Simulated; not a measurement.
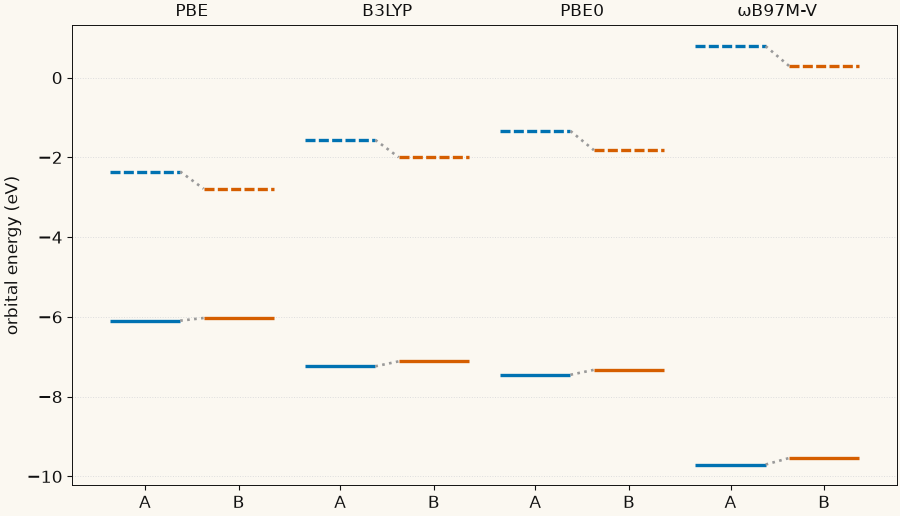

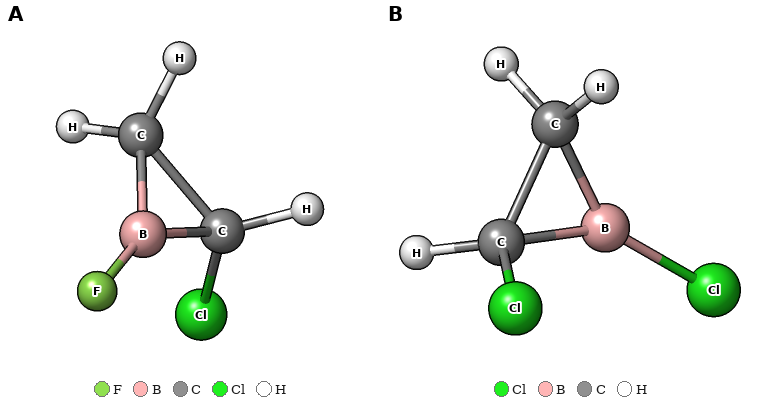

One change: A, C₂H₃BClF (SMILES FB1C[C@@H]1Cl), becomes B, C₂H₃BCl₂ (SMILES ClB1C[C@@H]1Cl). F on B is replaced by Cl. HOMO (solid) and LUMO (dashed) computed in def2-TZVPP at PBE0-D4/def2-TZVP geometries, both minima by their frequencies, gas phase. Empty levels above zero depend strongly on the basis.

Question: What does the change do to HOMO and LUMO?

Answer: PBE: the HOMO rises by 0.07 eV, the LUMO falls by 0.43 eV, and the separation goes from 3.74 to 3.24 eV. B3LYP: the HOMO rises by 0.12 eV, the LUMO falls by 0.44 eV, and the separation goes from 5.68 to 5.12 eV. PBE0: the HOMO rises by 0.12 eV, the LUMO falls by 0.48 eV, and the separation goes from 6.11 to 5.51 eV. ωB97M-V: the HOMO rises by 0.16 eV, the LUMO falls by 0.50 eV, and the separation goes from 10.49 to 9.83 eV.

Question: Do the functionals agree on the effect?

Answer: They agree on the direction for both levels; the HOMO shift lies between 0.07 and 0.16 eV and the LUMO shift between −0.50 and −0.43 eV, while the separations themselves differ by up to 6.8 eV between functionals.
